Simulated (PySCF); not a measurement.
# C5H12OS: what the fields show

```yaml
atoms:
  - { symbol: C, position_ang: [-2.2526, 0.0425, -0.9052] }
  - { symbol: C, position_ang: [-1.5547, -0.0655, 0.4448] }
  - { symbol: C, position_ang: [-0.0856, 0.3353, 0.3665] }
  - { symbol: C, position_ang: [0.5818, 0.3564, 1.7258] }
  - { symbol: S, position_ang: [0.7467, -0.9618, -0.7088] }
  - { symbol: C, position_ang: [2.3243, -0.0363, -0.9763] }
  - { symbol: O, position_ang: [1.0737, -2.0671, 0.1938] }
  - { symbol: H, position_ang: [-2.1921, 1.0605, -1.2853] }
  - { symbol: H, position_ang: [-1.7935, -0.6255, -1.6297] }
  - { symbol: H, position_ang: [-3.3020, -0.2242, -0.8097] }
  - { symbol: H, position_ang: [-1.6152, -1.0927, 0.8117] }
  - { symbol: H, position_ang: [-2.0651, 0.5767, 1.1677] }
  - { symbol: H, position_ang: [0.0191, 1.2828, -0.1644] }
  - { symbol: H, position_ang: [0.7969, -0.6701, 2.0246] }
  - { symbol: H, position_ang: [-0.0714, 0.8011, 2.4734] }
  - { symbol: H, position_ang: [1.5120, 0.9195, 1.7102] }
  - { symbol: H, position_ang: [2.0962, 0.8865, -1.4962] }
  - { symbol: H, position_ang: [2.8112, 0.1539, -0.0279] }
  - { symbol: H, position_ang: [2.9605, -0.6627, -1.5929] }
```

Geometry: GFN2-xTB, NEB image 0 of 0 to 8.

Method: PBE0/pcSseg-1, SCF density, gas phase, non-relativistic in PySCF 2.14.0.

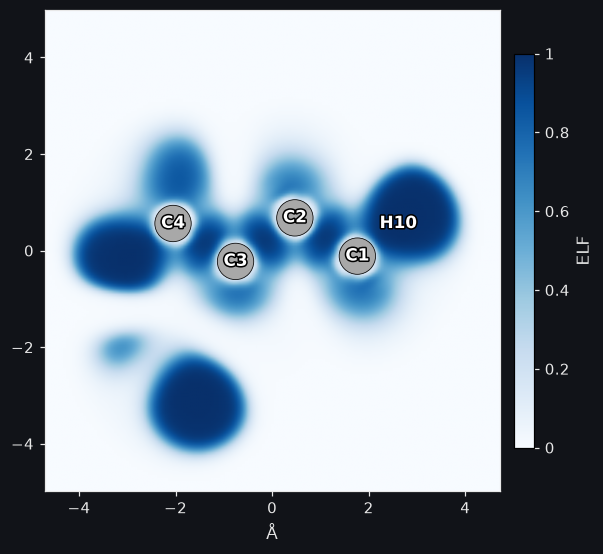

Figure 1. Electron localisation function on the plane of atoms C2, C3 and C4. Grey discs cover the atomic cores.

**Read the bonding off the picture.**

Atoms in the plane: C and H. C–C (1.51 Å): the ELF peaks at about 0.95 between the atoms; a covalent bond. C–H (1.09 Å): the ELF climbs to about 1 towards the hydrogen, as it does in any bond to H (a covalent bond by its length).

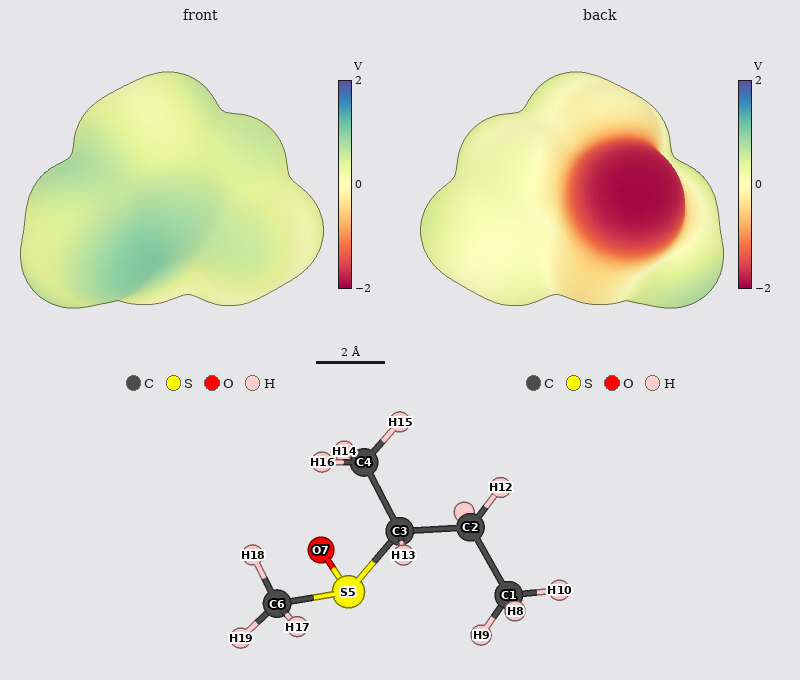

Figure 2. The electrostatic potential painted on the density surface at 0.001 e/bohr³, seen from the front and from behind; red is negative and blue positive. The bare structure is drawn below in the same view.

**Describe the electrostatic potential map.**

The most negative region (about −1.9 V) lies over O7, the most positive (about +1.0 V) over S5, H13 and H17. O7 is a likely acceptor of a hydrogen bond.

**How polar is the molecule by this calculation?**

Its dipole moment is 3.56 D.

Time and hardware: the PBE0/pcSseg-1 NMR shielding run behind this (19 atoms in its input) needed 33 s on one thread of Arm Neoverse V1, with a peak memory of 0.85 GiB. The host was shared with other jobs.
